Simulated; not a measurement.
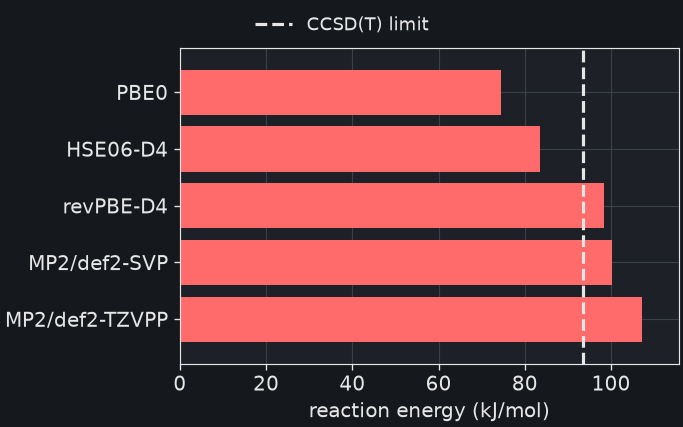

Electronic reaction energy of C₂H₆ClGeN (C[N](C)[Ge][Cl]) [singlet] + H₂ ([H][H]) → GeHCl ([Cl][GeH]) [singlet] + C₂H₇N (CNC) (SMILES in brackets) at several levels (functionals in def2-TZVPP unless a basis is named), isolated molecules at PBE0-D4 triple-zeta geometries, minima by their frequencies, no zero-point or thermal terms. The line is frozen-core CCSD(T) at the basis limit (MP2 extrapolated from triple and quadruple zeta, plus CCSD(T) less MP2 in a smaller set). No dispersion term is added to PBE0. The distance of MP2/def2-SVP and MP2/def2-TZVPP to the limit includes basis error.

### What range do the values span, the line included?

From 74.4 kJ/mol (PBE0) to 107.1 kJ/mol (MP2/def2-TZVPP).

### Give the values.

```
         level  kJ/mol  less CCSD(T) limit
          PBE0    74.4               −19.2
      HSE06-D4    83.6                −9.9
     revPBE-D4    98.3                 4.8
  MP2/def2-SVP   100.2                 6.6
MP2/def2-TZVPP   107.1                13.6
 CCSD(T) limit    93.5                 0.0
```

Caveats: no scalar relativity up to krypton; outer-core shells are correlated without core-valence functions, which makes the correlated values less sure; one conformer of each flexible molecule.
